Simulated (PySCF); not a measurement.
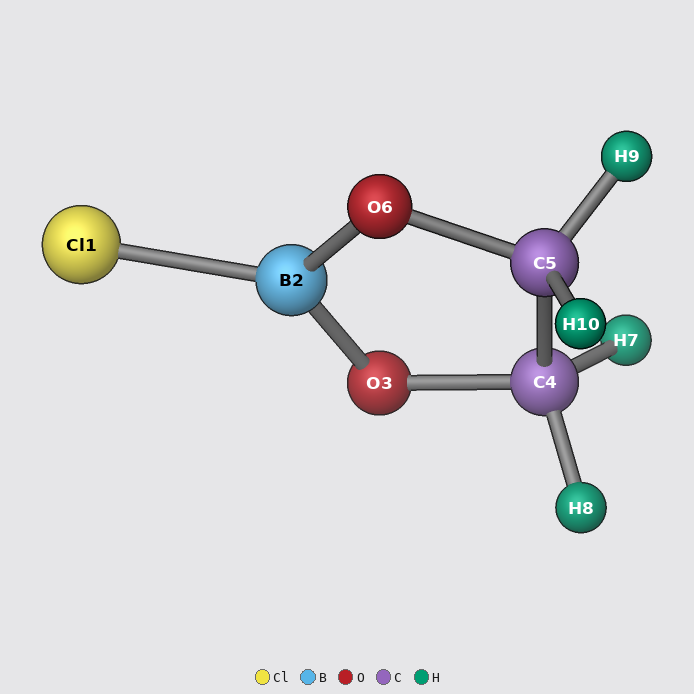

Computed geometry: PBE0-D3(BJ)/def2-SVP optimisation. No frequency run is at hand to confirm it as a minimum. Properties computed with B3LYP/pcJ-1 indirect spin-spin coupling, non-relativistic, gas phase (PySCF 2.14.0). Isotopes: 11B, 13C, 1H, 17O.

Give the spin–spin coupling constants of these pairs, with the number of bonds between them: B2/O3, B2/O6, B2/C4, B2/C5, B2/H8, B2/H9, B2/H7, B2/H10.

```json
{"pair": "B2, O3", "bonds apart": "1", "J (Hz)": "−6.5"}
{"pair": "B2, O6", "bonds apart": "1", "J (Hz)": "−6.5"}
{"pair": "B2, C4", "bonds apart": "2", "J (Hz)": "2.8"}
{"pair": "B2, C5", "bonds apart": "2", "J (Hz)": "2.8"}
{"pair": "B2, H8", "bonds apart": "3", "J (Hz)": "2.4"}
{"pair": "B2, H9", "bonds apart": "3", "J (Hz)": "2.4"}
{"pair": "B2, H7", "bonds apart": "3", "J (Hz)": "2.4"}
{"pair": "B2, H10", "bonds apart": "3", "J (Hz)": "2.4"}
```

Time and hardware: the B3LYP/pcJ-1 indirect spin-spin coupling run behind this (10 atoms in its input) took 36 s on one thread (processor not recorded).
